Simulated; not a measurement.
**Geometry relaxation, with input and output: BSiH3ClO (charge −1) (part 1 of 2)**

The run: geometry relaxation of BSiH3ClO, charge −1. Method and program: B3LYP/def2-SVP, RKS.

The geometry comes from this level: PBE0-D4/def2-TZVP. Figures and captions count atoms from 1; the log counts them from 0 in places.

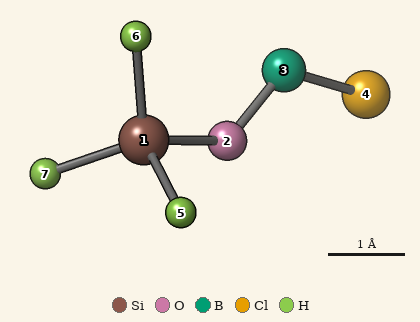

*The structure as given in the input (ball-and-stick view, seen at a tilt; atoms are numbered from 1 in the order of the input).*

Bond lengths as drawn: B–Cl 1.75 Å, B–O 1.32 Å, H–Si 1.48 Å and O–Si 1.67 Å.

**Key numbers**

```json
{"quantity": "outcome", "value": "converged"}
{"quantity": "total energy", "value": "−851.431142 hartree"}
{"quantity": "basis functions", "value": "79"}
{"quantity": "largest force", "value": "0.007 eV/Å"}
{"quantity": "SCF solution under orbital rotations", "value": "stable"}
{"quantity": "hardware", "value": "1 thread of Arm Neoverse V2, 24 GiB of memory available, shared host"}
{"quantity": "wall time", "value": "1.8 min"}
{"quantity": "peak memory", "value": "0.15 GiB"}
```

**Input file**
```yaml
crystal:
  periodic: [false, false, false]
  atoms:
    - {symbol: Si, position_ang: [-0.573000, 0.775400, 0.374800]}
    - {symbol: O, position_ang: [0.044900, -0.648400, -0.233600]}
    - {symbol: B, position_ang: [1.256200, -1.042100, -0.596600]}
    - {symbol: Cl, position_ang: [1.605000, -2.636800, -1.219100]}
    - {symbol: H, position_ang: [-1.201300, 0.456800, 1.676100]}
    - {symbol: H, position_ang: [0.515600, 1.766600, 0.541200]}
    - {symbol: H, position_ang: [-1.586300, 1.260400, -0.588400]}
basis:
  gaussian: {orbitals: def2-SVP}
total_charge: -1
hamiltonian: {xc: {name: B3LYP}}
relax: {}
```

Launch command:
```bash
dft run job.yaml --threads 1 --pin off --max-ram 3480MiB --events-out events.jsonl --progress --plain --runs-dir runs
```

**Output**
```
The last accepted step is kept in runs//last_step.txt (removed where the run ends without a failure and the disk answers)
Functional definition: B3LYP
  name "B3LYP"
  parameter a0 = 0.2
  parameter ax = 0.72
  parameter ac = 0.81
  exchange = (1 - a0 - ax)*slater_x + ax*b88_x + a0*exact_x
  correlation = (1 - ac)*vwn_rpa_c + ac*lyp_c
814 factors; integrals over basis functions are off by at most 3.4e-4 eV
mean field evaluation 1: about -23164.4817 eV, gradient 2.3e1 eV
mean field evaluation 2: about -23160.4867 eV, gradient 4.2e1 eV
mean field evaluation 4: about -23165.7754 eV, gradient 3.1e0 eV
mean field evaluation 8: about -23165.8211 eV, gradient 7.4e-2 eV
mean field evaluation 16: about -23165.8212 eV, gradient 5.2e-5 eV
mean field -23165.82116142 eV, -851.3282253246 hartree, gradient 5.2e-5 eV, S^2 0.000000; 0 other end points of the search recorded, 0 dependent functions left out
the calculation of the forces begins
reference -23165.82141373 eV, -851.3282345969 hartree; 24, 24 occupied and 55, 55 virtual orbitals, 814 factors
relax step   1: F+E_penalty+E_count = -23165.82116142 eV  Δ(F+E_penalty+E_count) = +0.000e0 eV  max|allowed force component| = 3.562e0 eV/Å  Δτ_max = 0.0000 Å  (26 SCF iters, accepted)
these checks for a lower state are left out or cut short: starts, cluster_reference, orbital_swaps, neighbouring_geometries, increment
814 factors; integrals over basis functions are off by at most 4.1e-4 eV
mean field -23166.38576683 eV, -851.3489741907 hartree, gradient 1.8e-5 eV, S^2 0.000000; 0 other end points of the search recorded, 0 dependent functions left out
[... from here on the field's lines of each further geometry are left out, up to the last ...]
relax step   2: F+E_penalty+E_count = -23166.38576683 eV  Δ(F+E_penalty+E_count) = -5.646e-1 eV  max|allowed force component| = 2.097e0 eV/Å  Δτ_max = 0.1377 Å  (31 SCF iters, accepted)
relax step   3: F+E_penalty+E_count = -23166.56857109 eV  Δ(F+E_penalty+E_count) = -1.828e-1 eV  max|allowed force component| = 6.750e-1 eV/Å  Δτ_max = 0.1948 Å  (29 SCF iters, accepted)
relax step   4: F+E_penalty+E_count = -23166.63241099 eV  Δ(F+E_penalty+E_count) = -6.384e-2 eV  max|allowed force component| = 4.441e-1 eV/Å  Δτ_max = 0.1474 Å  (30 SCF iters, accepted)
relax step   5: F+E_penalty+E_count = -23166.64190784 eV  Δ(F+E_penalty+E_count) = -9.497e-3 eV  max|allowed force component| = 2.795e-1 eV/Å  Δτ_max = 0.0346 Å  (31 SCF iters, accepted)
relax step   6: F+E_penalty+E_count = -23166.64970918 eV  Δ(F+E_penalty+E_count) = -7.801e-3 eV  max|allowed force component| = 1.312e-1 eV/Å  Δτ_max = 0.0248 Å  (31 SCF iters, accepted)
relax step   7: F+E_penalty+E_count = -23166.65302176 eV  Δ(F+E_penalty+E_count) = -3.313e-3 eV  max|allowed force component| = 9.363e-2 eV/Å  Δτ_max = 0.0348 Å  (30 SCF iters, accepted)
relax step   8: F+E_penalty+E_count = -23166.64899562 eV  Δ(F+E_penalty+E_count) = +4.026e-3 eV  max|allowed force component| = 1.094e0 eV/Å  Δτ_max = 0.1950 Å  (35 SCF iters, rejected (line search))
relax step   9: F+E_penalty+E_count = -23166.66466324 eV  Δ(F+E_penalty+E_count) = -1.164e-2 eV  max|allowed force component| = 7.261e-2 eV/Å  Δτ_max = 0.0975 Å  (30 SCF iters, accepted)
relax step  10: F+E_penalty+E_count = -23166.68162750 eV  Δ(F+E_penalty+E_count) = -1.696e-2 eV  max|allowed force component| = 2.614e-1 eV/Å  Δτ_max = 0.1000 Å  (30 SCF iters, accepted)
relax step  11: F+E_penalty+E_count = -23166.70136795 eV  Δ(F+E_penalty+E_count) = -1.974e-2 eV  max|allowed force component| = 8.061e-1 eV/Å  Δτ_max = 0.1433 Å  (30 SCF iters, accepted)
relax step  12: F+E_penalty+E_count = -23166.77042872 eV  Δ(F+E_penalty+E_count) = -6.906e-2 eV  max|allowed force component| = 4.992e-1 eV/Å  Δτ_max = 0.2000 Å  (35 SCF iters, accepted)
relax step  13: F+E_penalty+E_count = -23166.79291873 eV  Δ(F+E_penalty+E_count) = -2.249e-2 eV  max|allowed force component| = 1.069e0 eV/Å  Δτ_max = 0.1951 Å  (35 SCF iters, accepted)
relax step  14: F+E_penalty+E_count = -23166.84478099 eV  Δ(F+E_penalty+E_count) = -5.186e-2 eV  max|allowed force component| = 4.929e-1 eV/Å  Δτ_max = 0.0973 Å  (30 SCF iters, accepted)
relax step  15: F+E_penalty+E_count = -23166.94384638 eV  Δ(F+E_penalty+E_count) = -9.907e-2 eV  max|allowed force component| = 6.969e-1 eV/Å  Δτ_max = 0.1702 Å  (30 SCF iters, accepted)
relax step  16: F+E_penalty+E_count = -23167.08261204 eV  Δ(F+E_penalty+E_count) = -1.388e-1 eV  max|allowed force component| = 1.170e0 eV/Å  Δτ_max = 0.1952 Å  (35 SCF iters, accepted)
relax step  17: F+E_penalty+E_count = -23167.36457028 eV  Δ(F+E_penalty+E_count) = -2.820e-1 eV  max|allowed force component| = 9.443e-1 eV/Å  Δτ_max = 0.1951 Å  (35 SCF iters, accepted)
relax step  18: F+E_penalty+E_count = -23167.69337075 eV  Δ(F+E_penalty+E_count) = -3.288e-1 eV  max|allowed force component| = 1.463e0 eV/Å  Δτ_max = 0.1951 Å  (34 SCF iters, accepted)
relax step  19: F+E_penalty+E_count = -23167.97658201 eV  Δ(F+E_penalty+E_count) = -2.832e-1 eV  max|allowed force component| = 1.887e0 eV/Å  Δτ_max = 0.1982 Å  (35 SCF iters, accepted)
relax step  20: F+E_penalty+E_count = -23167.81672811 eV  Δ(F+E_penalty+E_count) = +1.599e-1 eV  max|allowed force component| = 8.998e0 eV/Å  Δτ_max = 0.1931 Å  (28 SCF iters, rejected (line search))
relax step  21: F+E_penalty+E_count = -23168.23389002 eV  Δ(F+E_penalty+E_count) = -2.573e-1 eV  max|allowed force component| = 1.129e0 eV/Å  Δτ_max = 0.0938 Å  (30 SCF iters, accepted)
relax step  22: F+E_penalty+E_count = -23168.37464640 eV  Δ(F+E_penalty+E_count) = -1.408e-1 eV  max|allowed force component| = 3.382e-1 eV/Å  Δτ_max = 0.0959 Å  (30 SCF iters, accepted)
relax step  23: F+E_penalty+E_count = -23168.47861182 eV  Δ(F+E_penalty+E_count) = -1.040e-1 eV  max|allowed force component| = 3.472e-1 eV/Å  Δτ_max = 0.1474 Å  (30 SCF iters, accepted)
relax step  24: F+E_penalty+E_count = -23168.48242909 eV  Δ(F+E_penalty+E_count) = -3.817e-3 eV  max|allowed force component| = 1.214e0 eV/Å  Δτ_max = 0.1950 Å  (35 SCF iters, accepted)
relax step  25: F+E_penalty+E_count = -23168.56398438 eV  Δ(F+E_penalty+E_count) = -8.156e-2 eV  max|allowed force component| = 1.503e0 eV/Å  Δτ_max = 0.1094 Å  (30 SCF iters, accepted)
relax step  26: F+E_penalty+E_count = -23168.55990992 eV  Δ(F+E_penalty+E_count) = +4.074e-3 eV  max|allowed force component| = 2.629e0 eV/Å  Δτ_max = 0.1997 Å  (28 SCF iters, rejected (line search))
relax step  27: F+E_penalty+E_count = -23168.60173320 eV  Δ(F+E_penalty+E_count) = -3.775e-2 eV  max|allowed force component| = 3.726e-1 eV/Å  Δτ_max = 0.0986 Å  (29 SCF iters, accepted)
relax step  28: F+E_penalty+E_count = -23168.60934329 eV  Δ(F+E_penalty+E_count) = -7.610e-3 eV  max|allowed force component| = 2.070e-1 eV/Å  Δτ_max = 0.0883 Å  (30 SCF iters, accepted)
relax step  29: F+E_penalty+E_count = -23168.61763010 eV  Δ(F+E_penalty+E_count) = -8.287e-3 eV  max|allowed force component| = 4.703e-2 eV/Å  Δτ_max = 0.1456 Å  (27 SCF iters, accepted)
relax step  30: F+E_penalty+E_count = -23168.60991020 eV  Δ(F+E_penalty+E_count) = +7.720e-3 eV  max|allowed force component| = 8.083e-1 eV/Å  Δτ_max = 0.1954 Å  (29 SCF iters, rejected (line search))
relax step  31: F+E_penalty+E_count = -23168.62001819 eV  Δ(F+E_penalty+E_count) = -2.388e-3 eV  max|allowed force component| = 1.526e-1 eV/Å  Δτ_max = 0.0940 Å  (30 SCF iters, accepted)
relax step  32: F+E_penalty+E_count = -23168.61784923 eV  Δ(F+E_penalty+E_count) = +2.169e-3 eV  max|allowed force component| = 3.746e-1 eV/Å  Δτ_max = 0.0788 Å  (29 SCF iters, rejected (line search))
relax step  33: F+E_penalty+E_count = -23168.62126462 eV  Δ(F+E_penalty+E_count) = -1.246e-3 eV  max|allowed force component| = 2.025e-2 eV/Å  Δτ_max = 0.0327 Å  (31 SCF iters, accepted)
relax step  34: F+E_penalty+E_count = -23168.62125865 eV  Δ(F+E_penalty+E_count) = +5.970e-6 eV  max|allowed force component| = 2.187e-2 eV/Å  Δτ_max = 0.0077 Å  (25 SCF iters, rejected (line search))
relax step  35: F+E_penalty+E_count = -23168.62131089 eV  Δ(F+E_penalty+E_count) = -4.628e-5 eV  max|allowed force component| = 1.182e-2 eV/Å  Δτ_max = 0.0037 Å  (23 SCF iters, accepted)
relax step  36: F+E_penalty+E_count = -23168.62139879 eV  Δ(F+E_penalty+E_count) = -8.789e-5 eV  max|allowed force component| = 1.068e-2 eV/Å  Δτ_max = 0.0212 Å  (31 SCF iters, accepted)
relax step  37: F+E_penalty+E_count = -23168.62050035 eV  Δ(F+E_penalty+E_count) = +8.984e-4 eV  max|allowed force component| = 6.602e-2 eV/Å  Δτ_max = 0.0098 Å  (24 SCF iters, rejected (line search))
the calculation of the forces begins
reference -23168.62167020 eV, -851.4311421242 hartree; 24, 24 occupied and 55, 55 virtual orbitals, 814 factors
relax step  38: F+E_penalty+E_count = -23168.62141669 eV  Δ(F+E_penalty+E_count) = -1.790e-5 eV  max|allowed force component| = 6.023e-3 eV/Å  Δτ_max = 0.0035 Å  (25 SCF iters, accepted)
814 factors; integrals over basis functions are off by at most 4.4e-4 eV
mean field evaluation 288: about -23168.6205 eV, gradient 5.7e-1 eV
```

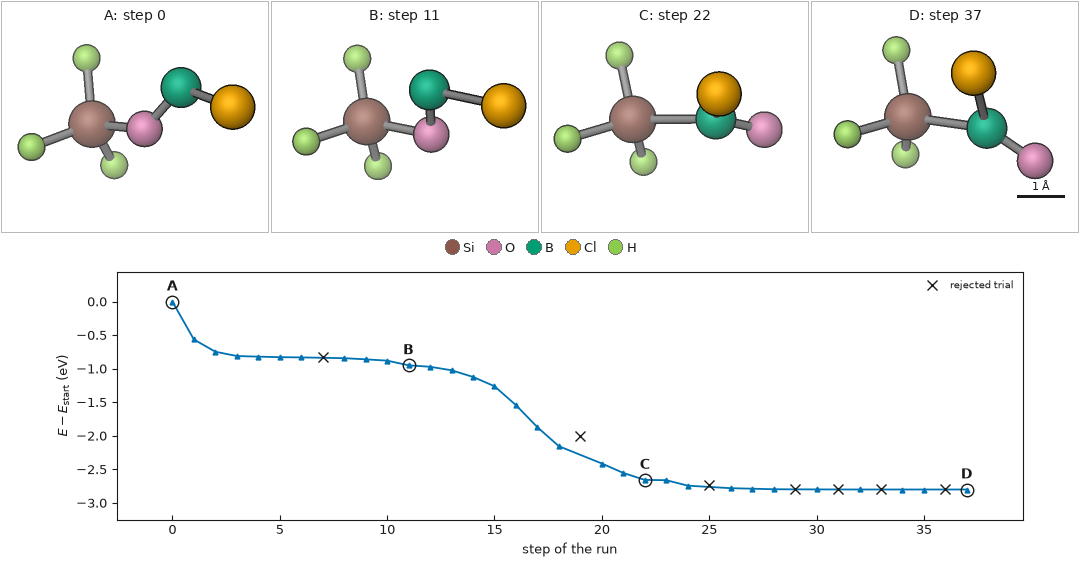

*Frames of the relaxation (ball-and-stick view, seen at a tilt) above the curves, on which the letters mark them (the first geometry is step 0 here and step 1 in the log).*

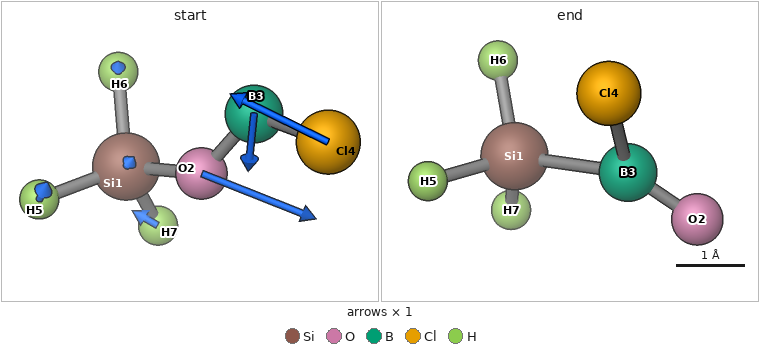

*Before (left) and after (right) the relaxation, at one scale (ball-and-stick view, seen at a tilt). The blue arrows give the displacements, at true length.*

After 37 geometry steps the energy has fallen by 2.800 eV. Largest force component: 3.6 eV/Å at the start, 0.006 eV/Å at the end. The line search rejected the trial steps at points 7, 19, 25, 29, 31, 33, 36 (counted from 0) and went back. The largest move after the best rigid fit is that of O2, 1.85 Å. By element the largest moves are O 1.85 Å, Cl 1.66 Å, B 1.01 Å, H 0.47 Å, Si 0.28 Å. Among the contacts that change: Si1–O2 1.667 → 3.032 Å, Si1–B3 2.756 → 2.048 Å, B3–Cl4 1.747 → 1.986 Å, O2–B3 1.324 → 1.251 Å. New bonds form: Si1–B3 (2.76 → 2.05 Å). Bonds break: Si1–O2 (1.67 → 3.03 Å). Among the angles that change: H5–Si1–H6 110.9° → 103.4°, H5–Si1–H7 110.6° → 103.7°. (Atoms are counted from 1 in the order of the input.)
